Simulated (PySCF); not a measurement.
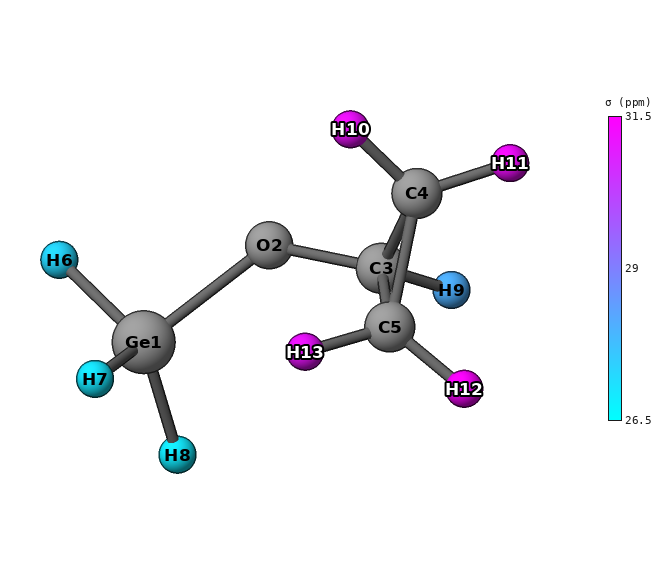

Atoms are coloured by their isotropic NMR shieldings (H only, the others grey). Geometry: an image of a reaction path computed with GFN2-xTB, not a minimum. Method: GIAO PBE0/pcSseg-1 NMR shielding, non-relativistic, gas phase (PySCF 2.14.0).

Q: Which H atom is the most shielded (lowest chemical shift)?

A: H12 (31.44 ppm).

Q: Which H atom is the least shielded (highest chemical shift)?

A: H8 (26.90 ppm).

Q: How wide is the range of H shifts?

A: 4.54 ppm.

List the isotropic NMR shieldings of the H atoms.

```
atom  σ (ppm)
  H6    27.28
  H7    26.97
  H8    26.90
  H9    28.06
 H10    31.15
 H11    31.24
 H12    31.44
 H13    31.09
```

The PBE0/pcSseg-1 NMR shielding run behind this (13 atoms in its input) took 25 s (wall time) on one thread of Arm Neoverse N1, with a peak memory of 0.84 GiB. The host was shared with other jobs, which can slow a run.
